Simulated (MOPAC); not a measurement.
# CH2BrCl (bromochloromethane) at PM6-D3H4

What is the vertical ionisation energy of CH2BrCl (bromochloromethane) at PM6-D3H4? 

Program for the calculation: MOPAC 23.2.5.

7 further runs of the same task are left out: 7 set aside as unsound or not needed.

## 1. The molecule

The species is CH2BrCl (5 atoms), meant as a singlet with charge 0. SMILES: `ClCBr`. The shape was relaxed beforehand at PM6-D3H4.

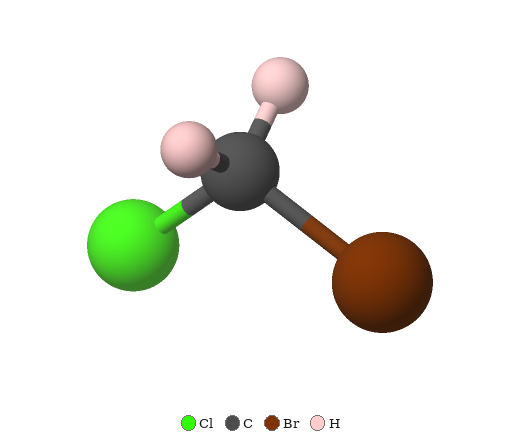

The structure, seen from a chosen angle (chlorine green, carbon dark grey, bromine brown, hydrogen pink).

## 2. Vibrational wavenumbers at PM6-D3H4

ch2brcl.mop reads:

```
PM6-D3H4 FORCE THERMO AUX(PRECISION=6) THREADS=1
CH2BrCl

Cl    -1.611494 +1     0.140611 +1     0.535420 +1
C      0.001821 +1     0.053057 +1    -0.173909 +1
Br     1.325775 +1    -0.592167 +1     1.108346 +1
H      0.311573 +1     1.076683 +1    -0.481735 +1
H     -0.019528 +1    -0.670605 +1    -1.019113 +1
```

Command:

```console
$ mopac ch2brcl.mop
```

ch2brcl.out:

```text
MOPAC v23.2.5
PM6-D3H4 CALCULATION RESULTS

 *  PM6-D3H4   - CORRECT DISPERSION AND HYDROGEN BOND TERMS USING THE D3H4 METHOD
 *  FORCE      - FORCE CALCULATION SPECIFIED
 *  THREADS=1  - MULTI-THREADING NOT USED
 *  AUX        - OUTPUT AUXILIARY INFORMATION
 *  THERMO     - THERMODYNAMIC QUANTITIES TO BE CALCULATED
PM6-D3H4 FORCE THERMO AUX(PRECISION=6) THREADS=1
 CH2BrCl

   ATOM   CHEMICAL          X               Y               Z
  NUMBER   SYMBOL      (ANGSTROMS)     (ANGSTROMS)     (ANGSTROMS)

     1      Cl         -1.61149400  *   0.14061100  *   0.53542000  *
     2       C          0.00182100  *   0.05305700  *  -0.17390900  *
     3      Br          1.32577500  *  -0.59216700  *   1.10834600  *
     4       H          0.31157300  *   1.07668300  *  -0.48173500  *
     5       H         -0.01952800  *  -0.67060500  *  -1.01911300  *

          CARTESIAN COORDINATES

    NO.       ATOM           X           Y           Z

     1        Cl         -1.6115      0.1406      0.5354
     2         C          0.0018      0.0531     -0.1739
     3        Br          1.3258     -0.5922      1.1083
     4         H          0.3116      1.0767     -0.4817
     5         H         -0.0195     -0.6706     -1.0191

           Empirical Formula: C H2 Cl Br  =     5 atoms

      MOLECULAR POINT GROUP   :   Cs

      RHF CALCULATION, NO. OF DOUBLY OCCUPIED LEVELS = 10

          HEAT OF FORMATION =      -3.336778 KCALS/MOLE

          CARTESIAN COORDINATE DERIVATIVES

   NUMBER  ATOM         X            Y            Z

     1      Cl     -0.002941    -0.000094     0.000170
     2       C      0.001786     0.000871     0.000444
     3      Br      0.000790     0.004165    -0.000408
     4       H      0.000543    -0.002128     0.001446
     5       H     -0.000178    -0.002814    -0.001652

 DIPOLE           X         Y         Z       TOTAL
 POINT-CHG.     1.035    -1.783    -0.000     2.062
 HYBRID        -0.014     0.504     0.000     0.504
 SUM            1.021    -1.279    -0.000     1.636

          GRADIENT NORM =   0.00697

          MOLECULAR WEIGHT =  129.38

          ROTATIONAL CONSTANTS IN CM(-1)

          A =    0.94706912   B =    0.06978427   C =    0.06587872

           PRINCIPAL MOMENTS OF INERTIA IN UNITS OF 10**(-40)*GRAM-CM**2

          A =       29.5572   B =      401.1327   C =      424.9134

          ORIENTATION OF MOLECULE IN FORCE CALCULATION

    NO.       ATOM         X         Y         Z

     1         Cl      -1.7356   -1.1115    0.0000
     2          C       0.0290   -1.1115    0.0000
     3         Br       0.7560    0.7009    0.0000
     4          H       0.3851   -1.6103   -0.9289
     5          H       0.3851   -1.6103    0.9289

    FIRST DERIVATIVES WILL BE USED IN THE CALCULATION OF SECOND DERIVATIVES

          ESTIMATED TIME TO COMPLETE CALCULATION =        0.47 SECONDS

    FOR POINT-GROUP Cs   THERE ARE   2 UNIQUE SYMMETRY FUNCTIONS.

 STEP:   1 TIME =     0.01 SECS, INTEGRAL =      0.01 TIME LEFT: 172799.98
 STEP:   2 TIME =     0.01 SECS, INTEGRAL =      0.02 TIME LEFT: 172799.97
 STEP:   3 TIME =     0.01 SECS, INTEGRAL =      0.02 TIME LEFT: 172799.96
 STEP:   4 TIME =     0.01 SECS, INTEGRAL =      0.03 TIME LEFT: 172799.95
 STEP:   5 TIME =     0.01 SECS, INTEGRAL =      0.04 TIME LEFT: 172799.95
 STEP:   6 TIME =     0.01 SECS, INTEGRAL =      0.05 TIME LEFT: 172799.94
 STEP:   7 TIME =     0.01 SECS, INTEGRAL =      0.05 TIME LEFT: 172799.93
 STEP:   8 TIME =     0.01 SECS, INTEGRAL =      0.06 TIME LEFT: 172799.92
 STEP:   9 TIME =     0.01 SECS, INTEGRAL =      0.07 TIME LEFT: 172799.91
 STEP:  10 TIME =     0.01 SECS, INTEGRAL =      0.08 TIME LEFT: 172799.91
 STEP:  11 TIME =     0.01 SECS, INTEGRAL =      0.09 TIME LEFT: 172799.90
 STEP:  12 TIME =     0.00 SECS, INTEGRAL =      0.09 TIME LEFT: 172799.90
 STEP:  13                       INTEGRAL =      0.09 TIME LEFT: 172799.90
 STEP:  14                       INTEGRAL =      0.09 TIME LEFT: 172799.90
 STEP:  15                       INTEGRAL =      0.09 TIME LEFT: 172799.90

(To convert to Hartree/Bohr^2, multiply by (10^(-21) x N x a0^2)/(4.184 x 627.51) =  0.0642)

           FORCE MATRIX IN MILLIDYNES/ANGSTROM

                 Cl  1       C  2      Br  3       H  4       H  5
 ------------------------------------------------------------------
    Cl    1   4.037068
     C    2   2.619187   8.188404
    Br    3   0.611591   1.933526   3.164830
     H    4   0.641970   3.362091   0.505265   4.070528
     H    5   0.641416   3.362650   0.504943   0.523393   4.070528

          HEAT OF FORMATION =      -3.336778 KCALS/MOLE

          ZERO POINT ENERGY      16.115 KCAL/MOL

           NORMAL COORDINATE ANALYSIS (Total motion = 1 Angstrom)

   Root No.       1         2         3         4         5         6         7         8

                 1 A'      2 A'      3 A'      1 A"      2 A"      4 A'      5 A'      3 A"

                 214.2     622.4     788.0     798.5    1031.0    1187.5    1302.8    2608.3

           1    0.1794    0.0457   -0.1442   -0.0000    0.0000   -0.0098   -0.0059   -0.0000
           2    0.1918   -0.0093    0.0035    0.0000   -0.0000    0.0052    0.0010    0.0000
           3    0.0000   -0.0000    0.0000   -0.0116    0.0112    0.0000    0.0000   -0.0007
           4    0.1637   -0.0237    0.4249   -0.0000    0.0000   -0.0285   -0.0362   -0.0000
           5   -0.1245    0.3467    0.0733   -0.0000    0.0000   -0.0436    0.0347    0.0000
           6   -0.0000    0.0000   -0.0000    0.1046   -0.0239    0.0000   -0.0000   -0.0607
           7   -0.1077   -0.0167   -0.0051    0.0000   -0.0000    0.0001    0.0007    0.0000
           8   -0.0627   -0.0549   -0.0122   -0.0000    0.0000   -0.0038    0.0010   -0.0000
           9    0.0000   -0.0000    0.0000   -0.0062   -0.0024   -0.0000   -0.0000   -0.0002
          10    0.1407   -0.0012    0.2049   -0.1279    0.4323    0.3362    0.2926   -0.1618
          11   -0.1470    0.2738   -0.0157    0.3811    0.2075    0.3204   -0.2657    0.2205
          12    0.0051    0.0155   -0.0084   -0.1760    0.0410   -0.0442    0.2567    0.3813
          13    0.1407   -0.0012    0.2049    0.1279   -0.4323    0.3362    0.2926    0.1618
          14   -0.1470    0.2738   -0.0157   -0.3811   -0.2075    0.3204   -0.2657   -0.2205
          15   -0.0051   -0.0155    0.0084   -0.1760    0.0410    0.0442   -0.2567    0.3813

   Root No.       9

                 6 A'

                2719.7

           1    0.0015
           2   -0.0003
           3    0.0000
           4    0.0209
           5   -0.0292
           6    0.0000
           7   -0.0001
           8   -0.0005
           9   -0.0000
          10   -0.1460
          11    0.1982
          12    0.4133
          13   -0.1460
          14    0.1982
          15   -0.4133

           MASS-WEIGHTED COORDINATE ANALYSIS (NORMAL COORDINATES)

   Root No.       1         2         3         4         5         6         7         8

                 1 A'      2 A'      3 A'      1 A"      2 A"      4 A'      5 A'      3 A"

                 214.2     622.4     788.0     798.5    1031.0    1187.5    1302.8    2608.3

           1    0.5164    0.1952   -0.4901   -0.0000    0.0000   -0.0845   -0.0509   -0.0000
           2    0.5521   -0.0396    0.0119    0.0000   -0.0000    0.0447    0.0090    0.0000
           3    0.0000   -0.0000    0.0000   -0.0948    0.0962    0.0000    0.0000   -0.0056
           4    0.2744   -0.0590    0.8405   -0.0000    0.0000   -0.1431   -0.1810   -0.0000
           5   -0.2086    0.8622    0.1449   -0.0000    0.0000   -0.2191    0.1735    0.0000
           6   -0.0000    0.0000   -0.0000    0.4991   -0.1199    0.0000   -0.0000   -0.3010
           7   -0.4657   -0.1070   -0.0258    0.0000   -0.0000    0.0019    0.0087    0.0000
           8   -0.2709   -0.3522   -0.0621   -0.0000    0.0000   -0.0495    0.0133   -0.0000
           9    0.0000   -0.0000    0.0000   -0.0757   -0.0310   -0.0000   -0.0000   -0.0026
          10    0.0683   -0.0008    0.1174   -0.1768    0.6273    0.4888    0.4243   -0.2325
          11   -0.0713    0.1972   -0.0090    0.5269    0.3012    0.4658   -0.3853    0.3169
          12    0.0025    0.0112   -0.0048   -0.2434    0.0595   -0.0642    0.3722    0.5479
          13    0.0683   -0.0008    0.1174    0.1768   -0.6273    0.4888    0.4243    0.2325
          14   -0.0713    0.1972   -0.0090   -0.5269   -0.3012    0.4658   -0.3853   -0.3169
          15   -0.0025   -0.0112    0.0048   -0.2434    0.0595    0.0642   -0.3722    0.5479

   Root No.       9

                 6 A'

                2719.7

           1    0.0128
           2   -0.0023
           3    0.0000
           4    0.1041
           5   -0.1457
           6    0.0000
           7   -0.0015
           8   -0.0064
           9   -0.0000
          10   -0.2111
          11    0.2866
          12    0.5976
          13   -0.2111
          14    0.2866
          15   -0.5976

          DESCRIPTION OF VIBRATIONS

 VIBRATION          1    1A'         ATOM PAIR     ENERGY CONTRIBUTION    RADIAL
 FREQUENCY           214.24         Cl1 -- Br3         +22.7% (136.0%)     99.5%
 TRANSITION DIPOLE   0.1826         C 2 -- Br3         +22.6% (135.7%)     20.2%
 TRAVEL (Ang.)       0.1305         Cl1 -- C 2         +21.1% (131.0%)      9.2%
 REDUCED MASS       18.4788         C 2 -- H 5         +16.8% (116.9%)     27.4%
 EFFECTIVE MASS     65.3356         C 2 -- H 4         +16.8% (116.9%)     27.4%
 FORCE CONSTANT      0.4997

 VIBRATION          2    2A'         ATOM PAIR     ENERGY CONTRIBUTION    RADIAL
 FREQUENCY           622.39         C 2 -- Br3         +30.4% (114.7%)     88.8%
 TRANSITION DIPOLE   1.3063         Cl1 -- C 2         +27.3% (108.7%)      7.4%
 TRAVEL (Ang.)       0.1148         C 2 -- H 5         +20.6% ( 94.5%)     21.2%
 REDUCED MASS        8.2242         C 2 -- H 4         +20.6% ( 94.5%)     21.2%
 EFFECTIVE MASS     19.6735
 FORCE CONSTANT      1.8770

 VIBRATION          3    3A'         ATOM PAIR     ENERGY CONTRIBUTION    RADIAL
 FREQUENCY           787.98         Cl1 -- C 2         +33.8% (101.8%)     99.0%
 TRANSITION DIPOLE   3.0881         C 2 -- Br3         +22.7% ( 83.3%)     33.4%
 TRAVEL (Ang.)       0.1009         C 2 -- H 4         +20.6% ( 79.4%)      4.6%
 REDUCED MASS        8.4044         C 2 -- H 5         +20.6% ( 79.4%)      4.6%
 EFFECTIVE MASS     16.5566
 FORCE CONSTANT      3.0746

 VIBRATION          4    1A"         ATOM PAIR     ENERGY CONTRIBUTION    RADIAL
 FREQUENCY           798.50         C 2 -- H 5         +37.1% ( 94.9%)     12.4%
 TRANSITION DIPOLE   0.3151         C 2 -- H 4         +37.1% ( 94.9%)     12.4%
 TRAVEL (Ang.)       0.2872         Cl1 -- C 2         +12.9% ( 56.0%)      0.0%
 REDUCED MASS        1.0238         C 2 -- Br3         +12.8% ( 55.7%)      0.0%
 EFFECTIVE MASS      4.3892
 FORCE CONSTANT      0.3846

 VIBRATION          5    2A"         ATOM PAIR     ENERGY CONTRIBUTION    RADIAL
 FREQUENCY          1030.96         C 2 -- H 4         +49.0% ( 75.3%)      1.4%
 TRANSITION DIPOLE   0.0314         C 2 -- H 5         +49.0% ( 75.3%)      1.4%
 TRAVEL (Ang.)       0.3672         Cl1 -- C 2          +1.0% ( 10.7%)      0.0%
 REDUCED MASS        0.4851         C 2 -- Br3          +0.9% ( 10.3%)      0.0%
 EFFECTIVE MASS      1.2604
 FORCE CONSTANT      0.3038

 VIBRATION          6    4A'         ATOM PAIR     ENERGY CONTRIBUTION    RADIAL
 FREQUENCY          1187.47         C 2 -- H 5         +47.4% ( 66.9%)      0.3%
 TRANSITION DIPOLE   0.2237         C 2 -- H 4         +47.4% ( 66.9%)      0.3%
 TRAVEL (Ang.)       0.3417         C 2 -- Br3          +2.5% ( 15.5%)     89.7%
 REDUCED MASS        0.4862         Cl1 -- C 2          +2.5% ( 15.4%)      4.7%
 EFFECTIVE MASS      1.5910
 FORCE CONSTANT      0.4040

 VIBRATION          7    5A'         ATOM PAIR     ENERGY CONTRIBUTION    RADIAL
 FREQUENCY          1302.82         C 2 -- H 5         +46.9% ( 59.8%)      2.2%
 TRANSITION DIPOLE   0.3182         C 2 -- H 4         +46.9% ( 59.8%)      2.2%
 TRAVEL (Ang.)       0.3258         C 2 -- Br3          +3.2% ( 15.6%)      9.9%
 REDUCED MASS        0.4875         Cl1 -- C 2          +2.9% ( 14.9%)     38.5%
 EFFECTIVE MASS      1.4720
 FORCE CONSTANT      0.4876

 VIBRATION          8    3A"         ATOM PAIR     ENERGY CONTRIBUTION    RADIAL
 FREQUENCY          2608.31         C 2 -- H 4         +49.0% ( 73.2%)     97.8%
 TRANSITION DIPOLE   0.9523         C 2 -- H 5         +49.0% ( 73.2%)     97.8%
 TRAVEL (Ang.)       0.2240         C 2 -- Br3          +1.0% ( 10.3%)      0.0%
 REDUCED MASS        0.5154         Cl1 -- C 2          +1.0% ( 10.3%)      0.0%
 EFFECTIVE MASS      1.5199
 FORCE CONSTANT      2.0658

 VIBRATION          9    6A'         ATOM PAIR     ENERGY CONTRIBUTION    RADIAL
 FREQUENCY          2719.73         C 2 -- H 4         +49.7% ( 68.4%)     97.9%
 TRANSITION DIPOLE   0.7043         C 2 -- H 5         +49.7% ( 68.4%)     97.9%
 TRAVEL (Ang.)       0.2263         C 2 -- Br3          +0.3% (  5.3%)     26.5%
 REDUCED MASS        0.4843         Cl1 -- C 2          +0.3% (  5.2%)     28.8%
 EFFECTIVE MASS      1.1847
 FORCE CONSTANT      2.1106

      SYMMETRY NUMBER FOR POINT-GROUP Cs  =  1

          SYSTEM IS A GROUND STATE

 CH2BrCl

          MOLECULE IS NOT LINEAR

          THERE ARE  9 GENUINE VIBRATIONS IN THIS SYSTEM
          THIS THERMODYNAMICS CALCULATION IS LIMITED TO
          MOLECULES WHICH HAVE NO INTERNAL ROTATIONS

                    CALCULATED THERMODYNAMIC PROPERTIES
                                          *
   TEMP. (K)   PARTITION FUNCTION   H.O.F.    ENTHALPY  HEAT CAPACITY ENTROPY
                                   KCAL/MOL   CAL/MOLE    CAL/K/MOL  CAL/K/MOL

 298.00  VIB.     0.1726D+01                   569.6811     4.8307     2.9966
         ROT.     0.8007D+05                   888.2803     2.9808    25.4176
         INT.     0.1382D+06                  1457.9614     7.8115    28.4142
         TRA.     0.1423D+28                  1480.4672     4.9680    40.4837
         TOT.                       -3.337    2938.4286    12.7795    68.8979

 200.00  VIB.     0.1297D+01                   205.2365     2.6418     1.5427
         ROT.     0.4402D+05                   596.1613     2.9808    24.2290
         INT.     0.5709D+05                   801.3978     5.6226    25.7717
         TRA.     0.7823D+27                   993.6021     4.9680    38.5025
         TOT.                       -4.480    1794.9999    10.5906    64.2742

 210.00  VIB.     0.1331D+01                   232.6894     2.8499     1.6766
         ROT.     0.4737D+05                   625.9693     2.9808    24.3744
         INT.     0.6306D+05                   858.6587     5.8307    26.0510
         TRA.     0.8417D+27                  1043.2822     4.9680    38.7449
         TOT.                       -4.373    1901.9410    10.7987    64.7959

 220.00  VIB.     0.1368D+01                   262.2547     3.0641     1.8141
         ROT.     0.5079D+05                   655.7774     2.9808    24.5131
         INT.     0.6946D+05                   918.0321     6.0449    26.3272
         TRA.     0.9025D+27                  1092.9623     4.9680    38.9760
         TOT.                       -4.264    2010.9944    11.0129    65.3032

 230.00  VIB.     0.1406D+01                   293.9890     3.2835     1.9551
         ROT.     0.5429D+05                   685.5855     2.9808    24.6456
         INT.     0.7633D+05                   979.5745     6.2643    26.6007
[... 91 lines of this table left out ...]
         TOT.                       -2.215    4060.1245    14.5409    72.2143

 390.00  VIB.     0.2373D+01                  1106.4858     6.7896     4.5546
         ROT.     0.1199D+06                  1162.5145     2.9808    26.2196
         INT.     0.2845D+06                  2269.0002     9.7704    30.7743
         TRA.     0.2130D+28                  1937.5242     4.9680    41.8203
         TOT.                       -2.069    4206.5244    14.7384    72.5946

 400.00  VIB.     0.2462D+01                  1175.3517     6.9829     4.7290
         ROT.     0.1245D+06                  1192.3226     2.9808    26.2951
         INT.     0.3066D+06                  2367.6742     9.9637    31.0241
         TRA.     0.2213D+28                  1987.2043     4.9680    41.9461
         TOT.                       -1.920    4354.8785    14.9317    72.9702

   *: NOTE: HEATS OF FORMATION ARE RELATIVE TO THE
            ELEMENTS IN THEIR STANDARD STATE AT 298K
              (=  Standard Enthalpy of Formation).

            Hvib:  Zero-point energy is not included.
                   frequencies of less than zero cm-1 are not included.
            Hrot = (3/2)RT
            Htra = (3/2)RT + pV = (5/2)RT

            Heat capacity is Cp, not Cv

           FORCE CONSTANT IN CARTESIAN COORDINATES (Millidynes/A)

    ATOM   CHEMICAL       X               Y               Z
   NUMBER   SYMBOL  FORCE CONSTANT  FORCE CONSTANT  FORCE CONSTANT

      1      Cl        4.006804        0.368681        0.329922
      2       C        4.302746        4.095994        5.594476
      3      Br        0.703881        2.724576        0.223476
      4       H        1.061149        1.269398        2.949419
      5       H        1.061149        1.269399        2.949418

 *                    *
 * JOB ENDED NORMALLY *
 *                    *

 TOTAL JOB TIME:             0.11 SECONDS

 == MOPAC DONE ==
```

It took 0.14 s on 1 thread of Arm Neoverse N1, shared host.

(Part 1 of 2 ends here.)
